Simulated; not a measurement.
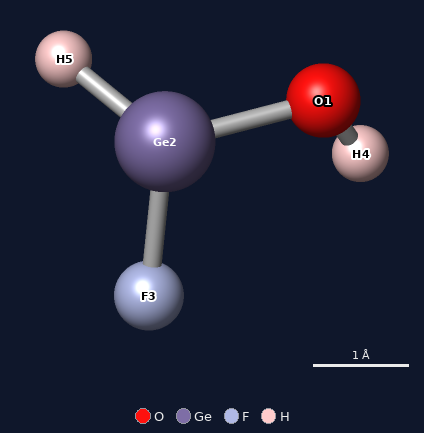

**Figure 1.** The structure as given in the input (ball-and-stick view, seen on its broad side; atoms are numbered from 1 in the order of the input). Sticks mark near contacts. Bond lengths as drawn: F–Ge 1.74 Å, Ge–H 1.52 Å, Ge–O 1.76 Å and H–O 0.96 Å.

**Run report: GeH₂OF, geometry relaxation**

The run: geometry relaxation of GeH₂OF, multiplicity 2. Method and program: B3LYP/def2-SVP, UKS.

Figures and captions count atoms from 1; the log counts them from 0 in places.

Output:
```
The last accepted step is kept in runs//last_step.txt (removed where the run ends without a failure and the disk answers)
Functional definition: B3LYP
  name "B3LYP"
  parameter a0 = 0.2
  parameter ax = 0.72
  parameter ac = 0.81
  exchange = (1 - a0 - ax)*slater_x + ax*b88_x + a0*exact_x
  correlation = (1 - ac)*vwn_rpa_c + ac*lyp_c
728 factors; integrals over basis functions are off by at most 2.9e-4 eV
mean field evaluation 1: about -61299.0419 eV, gradient 4.3e1 eV
mean field evaluation 2: about -61273.5569 eV, gradient 8.9e1 eV
mean field evaluation 4: about -61305.0274 eV, gradient 7.0e0 eV
mean field evaluation 8: about -61305.1926 eV, gradient 4.3e-2 eV
mean field evaluation 16: about -61305.1926 eV, gradient 8.1e-5 eV
mean field -61305.19257602 eV, -2252.9242730167 hartree, gradient 8.1e-5 eV, S^2 0.752173; 0 other end points of the search recorded, 0 dependent functions left out
the calculation of the forces begins
reference -61305.19276701 eV, -2252.9242800354 hartree; 26, 25 occupied and 44, 45 virtual orbitals, 728 factors
relax step   1: F+E_penalty+E_count = -61305.19257602 eV  Δ(F+E_penalty+E_count) = +0.000e0 eV  max|allowed force component| = 1.293e0 eV/Å  Δτ_max = 0.0000 Å  (27 SCF iters, accepted)
these checks for a lower state are left out or cut short: starts, cluster_reference, orbital_swaps, neighbouring_geometries, increment
728 factors; integrals over basis functions are off by at most 2.7e-4 eV
mean field -61305.28155432 eV, -2252.9275429088 hartree, gradient 5.6e-5 eV, S^2 0.753401; 0 other end points of the search recorded, 0 dependent functions left out
the calculation of the forces begins
reference -61305.28174327 eV, -2252.9275498528 hartree; 26, 25 occupied and 44, 45 virtual orbitals, 728 factors
relax step   2: F+E_penalty+E_count = -61305.28155432 eV  Δ(F+E_penalty+E_count) = -8.898e-2 eV  max|allowed force component| = 4.821e-1 eV/Å  Δτ_max = 0.1191 Å  (33 SCF iters, accepted)
these checks for a lower state are left out or cut short: starts, cluster_reference, orbital_swaps, neighbouring_geometries, increment
728 factors; integrals over basis functions are off by at most 2.6e-4 eV
mean field -61305.30652365 eV, -2252.9284605150 hartree, gradient 6.3e-5 eV, S^2 0.753343; 0 other end points of the search recorded, 0 dependent functions left out
the calculation of the forces begins
reference -61305.30671330 eV, -2252.9284674845 hartree; 26, 25 occupied and 44, 45 virtual orbitals, 728 factors
relax step   3: F+E_penalty+E_count = -61305.30652365 eV  Δ(F+E_penalty+E_count) = -2.497e-2 eV  max|allowed force component| = 3.236e-1 eV/Å  Δτ_max = 0.0521 Å  (28 SCF iters, accepted)
these checks for a lower state are left out or cut short: starts, cluster_reference, orbital_swaps, neighbouring_geometries, increment
728 factors; integrals over basis functions are off by at most 2.8e-4 eV
mean field evaluation 32: about -61305.3276 eV, gradient 2.6e-5 eV
mean field -61305.32758394 eV, -2252.9292344665 hartree, gradient 5.8e-5 eV, S^2 0.753266; 0 other end points of the search recorded, 0 dependent functions left out
the calculation of the forces begins
reference -61305.32777198 eV, -2252.9292413767 hartree; 26, 25 occupied and 44, 45 virtual orbitals, 728 factors
relax step   4: F+E_penalty+E_count = -61305.32758394 eV  Δ(F+E_penalty+E_count) = -2.106e-2 eV  max|allowed force component| = 3.786e-1 eV/Å  Δτ_max = 0.2000 Å  (33 SCF iters, accepted)
these checks for a lower state are left out or cut short: starts, cluster_reference, orbital_swaps, neighbouring_geometries, increment
728 factors; integrals over basis functions are off by at most 2.6e-4 eV
mean field -61305.33614311 eV, -2252.9295490101 hartree, gradient 7.7e-5 eV, S^2 0.753118; 0 other end points of the search recorded, 0 dependent functions left out
the calculation of the forces begins
reference -61305.33633096 eV, -2252.9295559133 hartree; 26, 25 occupied and 44, 45 virtual orbitals, 728 factors
relax step   5: F+E_penalty+E_count = -61305.33614311 eV  Δ(F+E_penalty+E_count) = -8.559e-3 eV  max|allowed force component| = 1.524e-1 eV/Å  Δτ_max = 0.0586 Å  (28 SCF iters, accepted)
these checks for a lower state are left out or cut short: starts, cluster_reference, orbital_swaps, neighbouring_geometries, increment
728 factors; integrals over basis functions are off by at most 2.6e-4 eV
mean field -61305.33926426 eV, -2252.9296637103 hartree, gradient 5.6e-5 eV, S^2 0.753147; 0 other end points of the search recorded, 0 dependent functions left out
the calculation of the forces begins
reference -61305.33945195 eV, -2252.9296706077 hartree; 26, 25 occupied and 44, 45 virtual orbitals, 728 factors
relax step   6: F+E_penalty+E_count = -61305.33926426 eV  Δ(F+E_penalty+E_count) = -3.121e-3 eV  max|allowed force component| = 1.644e-1 eV/Å  Δτ_max = 0.0165 Å  (28 SCF iters, accepted)
these checks for a lower state are left out or cut short: starts, cluster_reference, orbital_swaps, neighbouring_geometries, increment
728 factors; integrals over basis functions are off by at most 2.7e-4 eV
mean field -61305.34005660 eV, -2252.9296928282 hartree, gradient 6.8e-5 eV, S^2 0.753096; 0 other end points of the search recorded, 0 dependent functions left out
the calculation of the forces begins
reference -61305.34024433 eV, -2252.9296997270 hartree; 26, 25 occupied and 44, 45 virtual orbitals, 728 factors
relax step   7: F+E_penalty+E_count = -61305.34005660 eV  Δ(F+E_penalty+E_count) = -7.923e-4 eV  max|allowed force component| = 1.732e-1 eV/Å  Δτ_max = 0.0354 Å  (28 SCF iters, accepted)
these checks for a lower state are left out or cut short: starts, cluster_reference, orbital_swaps, neighbouring_geometries, increment
728 factors; integrals over basis functions are off by at most 2.9e-4 eV
mean field -61305.34176906 eV, -2252.9297557599 hartree, gradient 5.1e-5 eV, S^2 0.752953; 0 other end points of the search recorded, 0 dependent functions left out
the calculation of the forces begins
reference -61305.34195664 eV, -2252.9297626531 hartree; 26, 25 occupied and 44, 45 virtual orbitals, 728 factors
relax step   8: F+E_penalty+E_count = -61305.34176906 eV  Δ(F+E_penalty+E_count) = -1.712e-3 eV  max|allowed force component| = 1.023e-1 eV/Å  Δτ_max = 0.0291 Å  (29 SCF iters, accepted)
these checks for a lower state are left out or cut short: starts, cluster_reference, orbital_swaps, neighbouring_geometries, increment
728 factors; integrals over basis functions are off by at most 3.1e-4 eV
mean field -61305.34186734 eV, -2252.9297593715 hartree, gradient 5.4e-5 eV, S^2 0.752976; 0 other end points of the search recorded, 0 dependent functions left out
the calculation of the forces begins
reference -61305.34205504 eV, -2252.9297662695 hartree; 26, 25 occupied and 44, 45 virtual orbitals, 728 factors
relax step   9: F+E_penalty+E_count = -61305.34186734 eV  Δ(F+E_penalty+E_count) = -9.828e-5 eV  max|allowed force component| = 1.563e-1 eV/Å  Δτ_max = 0.0146 Å  (29 SCF iters, accepted)
these checks for a lower state are left out or cut short: starts, cluster_reference, orbital_swaps, neighbouring_geometries, increment
728 factors; integrals over basis functions are off by at most 3.0e-4 eV
mean field evaluation 64: about -61305.3422 eV, gradient 1.6e-5 eV
mean field -61305.34217833 eV, -2252.9297708001 hartree, gradient 1.6e-5 eV, S^2 0.752977; 0 other end points of the search recorded, 0 dependent functions left out
the calculation of the forces begins
reference -61305.34236587 eV, -2252.9297776923 hartree; 26, 25 occupied and 44, 45 virtual orbitals, 728 factors
relax step  10: F+E_penalty+E_count = -61305.34217833 eV  Δ(F+E_penalty+E_count) = -3.110e-4 eV  max|allowed force component| = 5.136e-3 eV/Å  Δτ_max = 0.0029 Å  (26 SCF iters, accepted)
```

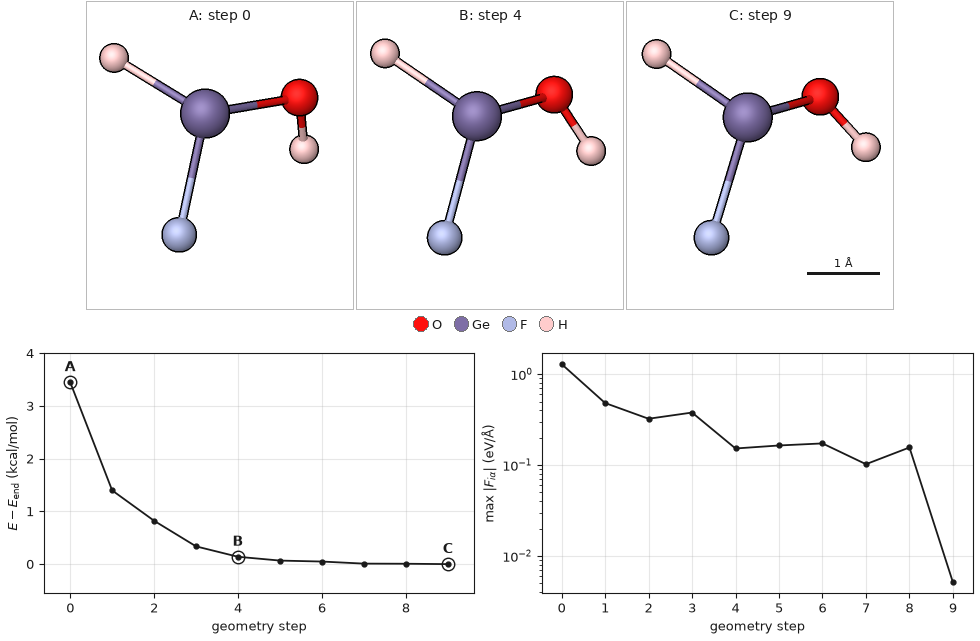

**Figure 2.** Frames of the relaxation (ball-and-stick view, seen at a tilt) above the curves, on which the letters mark them (the first geometry is step 0 here and step 1 in the log).

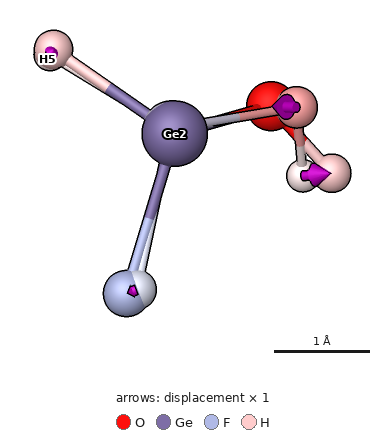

**Figure 3.** Start (faint) and end (solid) with the displacements as pink arrows, at true length (ball-and-stick view, seen at a tilt). The two geometries are laid on each other by the best rigid fit. Over 9 geometry steps the energy falls by 3.45 kcal/mol. The largest force component goes from 1.3 to 0.0051 eV/Å. O1 moves most after the best rigid fit: 0.39 Å. Largest moves by element: O 0.39 Å, H 0.35 Å, F 0.12 Å, Ge 0.07 Å. Distances before and after: Ge2–H5 1.522 → 1.570 Å, O1–Ge2 1.758 → 1.786 Å, Ge2–F3 1.736 → 1.761 Å, O1–H4 0.961 → 0.968 Å. Among the angles that change: O1–Ge2–H5 116.0° → 104.6°. (Atoms are counted from 1 in the order of the input.)

```
728 factors; integrals over basis functions are off by at most 3.0e-4 eV
mean field -61305.34217833 eV, -2252.9297708001 hartree, gradient 1.6e-5 eV, S^2 0.752977; 1 other end points of the search recorded, 0 dependent functions left out
the calculation of the forces begins
reference -61305.34236587 eV, -2252.9297776924 hartree; 26, 25 occupied and 44, 45 virtual orbitals, 728 factors
Total energy: -61305.34236587 eV, -2252.9297776924 hartree
Atom 0 at    -0.638247     1.276448    -0.655395 Å, force    -0.001237     0.001983     0.004064 eV/Å
Atom 1 at    -0.111445    -0.078179     0.381692 Å, force     0.005136    -0.002072     0.001984 eV/Å
Atom 2 at    -1.344062    -1.323352     0.206984 Å, force    -0.002869    -0.001402    -0.001211 eV/Å
Atom 3 at    -0.952076     1.001906    -1.529414 Å, force    -0.000901    -0.000442    -0.004699 eV/Å
Atom 4 at    -0.215469     0.479778     1.846032 Å, force    -0.000129     0.001932    -0.000137 eV/Å
Dipole moment:     0.240214     0.052558    -0.125383 e Å
```

Trajectory as extended XYZ (Å, eV, eV/Å), 10 frames, from step=1 to step=10:
```
5
Properties=species:S:1:pos:R:3:forces:R:3 step=1 energy=-61305.19258
O    -0.3529    1.1403   -0.8593    0.0593   0.6182  -0.0203
Ge   -0.1075   -0.0268    0.4324    1.2928  -0.6249  -0.3499
F    -1.2603   -1.2845    0.1132   -0.5956  -0.3468  -0.0097
H    -1.2092    1.0418   -1.2839   -0.3732  -0.0617  -0.3195
H    -0.3314    0.4858    1.8475   -0.3833   0.4152   0.6994
5
Properties=species:S:1:pos:R:3:forces:R:3 step=2 energy=-61305.28155
O    -0.3920    1.1992   -0.7884   -0.3989   0.0268  -0.3089
Ge   -0.0057   -0.0768    0.3959   -0.2252   0.0432  -0.0029
F    -1.2995   -1.2350    0.1302   -0.0437  -0.1938  -0.0956
H    -1.1976    0.9785   -1.3023    0.4821   0.0480   0.2011
H    -0.3664    0.4907    1.8145    0.1857   0.0758   0.2062
5
Properties=species:S:1:pos:R:3:forces:R:3 step=3 energy=-61305.30652
O    -0.4144    1.2145   -0.7793   -0.3041  -0.0056  -0.1448
Ge   -0.0362   -0.0681    0.4037   -0.0949  -0.0276  -0.0063
F    -1.3072   -1.2526    0.1165   -0.0004  -0.0310  -0.0093
H    -1.1750    0.9689   -1.3411    0.3236   0.0402   0.1355
H    -0.3284    0.4939    1.8500    0.0759   0.0239   0.0250
5
Properties=species:S:1:pos:R:3:forces:R:3 step=4 energy=-61305.32758
O    -0.5671    1.2791   -0.6675   -0.0653  -0.0212  -0.2148
Ge   -0.0753   -0.0734    0.3792    0.0283   0.0201   0.3786
F    -1.3429   -1.2689    0.1394   -0.0275  -0.0872  -0.0204
H    -1.0263    0.9251   -1.4450   -0.0197   0.1713  -0.1002
H    -0.2496    0.4947    1.8438    0.0842  -0.0829  -0.0432
5
Properties=species:S:1:pos:R:3:forces:R:3 step=5 energy=-61305.33614
O    -0.5719    1.2788   -0.6854   -0.1351  -0.1524  -0.0687
Ge   -0.1028   -0.0668    0.3979    0.0537  -0.0284  -0.0671
F    -1.3393   -1.3022    0.1569    0.0259   0.0962   0.0499
H    -1.0196    0.9624   -1.4897    0.1128   0.0901   0.1476
H    -0.2278    0.4844    1.8702   -0.0573  -0.0054  -0.0617
5
Properties=species:S:1:pos:R:3:forces:R:3 step=6 energy=-61305.33926
O    -0.5868    1.2789   -0.6785    0.0533  -0.0929   0.1644
Ge   -0.0930   -0.0713    0.3912   -0.0860   0.0390  -0.0635
F    -1.3412   -1.2979    0.1694    0.0553   0.0517   0.0209
H    -1.0072    0.9662   -1.4918   -0.0250   0.0020  -0.0922
H    -0.2331    0.4807    1.8596    0.0023   0.0002  -0.0297
5
Properties=species:S:1:pos:R:3:forces:R:3 step=7 energy=-61305.34006
O    -0.6134    1.2642   -0.6640    0.0164   0.1732  -0.0020
Ge   -0.0962   -0.0740    0.3897   -0.0398  -0.0936   0.0465
F    -1.3427   -1.3008    0.1790    0.0247  -0.0308   0.0326
H    -0.9846    0.9842   -1.5123   -0.0065  -0.0427  -0.0357
H    -0.2244    0.4830    1.8574    0.0051  -0.0060  -0.0414
5
Properties=species:S:1:pos:R:3:forces:R:3 step=8 energy=-61305.34177
O    -0.6310    1.2765   -0.6565   -0.0162   0.0305  -0.0130
Ge   -0.1112   -0.0766    0.3829    0.1023   0.0170   0.0183
F    -1.3423   -1.3169    0.2004   -0.0740  -0.0689  -0.0080
H    -0.9592    0.9939   -1.5224   -0.0071   0.0096  -0.0273
H    -0.2176    0.4797    1.8455   -0.0050   0.0117   0.0300
5
Properties=species:S:1:pos:R:3:forces:R:3 step=9 energy=-61305.34187
O    -0.6400    1.2763   -0.6536   -0.0520  -0.0374  -0.1563
Ge   -0.1110   -0.0784    0.3822    0.0152   0.0130  -0.0015
F    -1.3440   -1.3217    0.2071   -0.0185  -0.0250  -0.0021
H    -0.9514    1.0014   -1.5322    0.0543   0.0458   0.1547
H    -0.2150    0.4789    1.8464    0.0010   0.0036   0.0051
5
Properties=species:S:1:pos:R:3:forces:R:3 step=10 energy=-61305.34218
O    -0.6382    1.2764   -0.6554   -0.0012   0.0020   0.0041
Ge   -0.1114   -0.0782    0.3817    0.0051  -0.0021   0.0020
F    -1.3441   -1.3234    0.2070   -0.0029  -0.0014  -0.0012
H    -0.9521    1.0019   -1.5294   -0.0009  -0.0004  -0.0047
H    -0.2155    0.4798    1.8460   -0.0001   0.0019  -0.0001
```

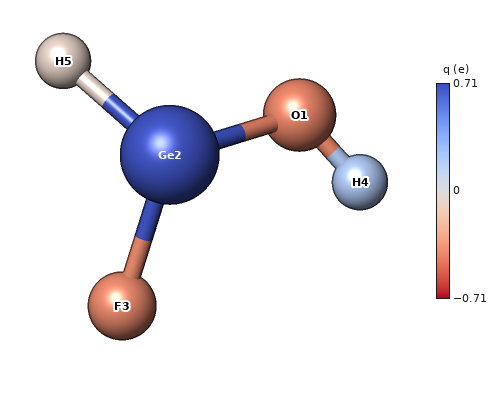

**Figure 4.** Mulliken charges, as the colour of each atom (ball-and-stick view, seen at a tilt; atoms are numbered from 1 in the order of the input). By element: O −0.41, Ge +0.68, F −0.39 and H −0.07 to +0.19 e.

This output came from the following input.

Input file:
```yaml
crystal:
  periodic: [false, false, false]
  atoms:
    - {symbol: O, position_ang: [-0.352900, 1.140300, -0.859300]}
    - {symbol: Ge, position_ang: [-0.107500, -0.026800, 0.432400]}
    - {symbol: F, position_ang: [-1.260300, -1.284500, 0.113200]}
    - {symbol: H, position_ang: [-1.209200, 1.041800, -1.283900]}
    - {symbol: H, position_ang: [-0.331400, 0.485800, 1.847500]}
basis:
  gaussian:
    orbitals: def2-SVP
hamiltonian:
  xc: {name: B3LYP}
magnetization:
  spin_polarized: true
  initial_magnetization: 1
relax: {}
```

Command:
```bash
dft run molecule.yaml --threads 1 --pin off --max-ram 3480MiB --events-out events.jsonl --progress --plain --runs-dir runs
```

Summary:

| quantity | value |
| --- | --- |
| outcome | converged |
| total energy | −2252.929778 hartree |
| basis functions | 70 |
| largest force | 0.006 eV/Å |
| ⟨S²⟩ | 0.753 |
| SCF solution under orbital rotations | stable |
| dipole moment | 1.33 D |
| hardware | 1 thread of Arm Neoverse V2, 24 GiB of memory available, shared host |
| wall time | 30 s |
| peak memory | 0.18 GiB |
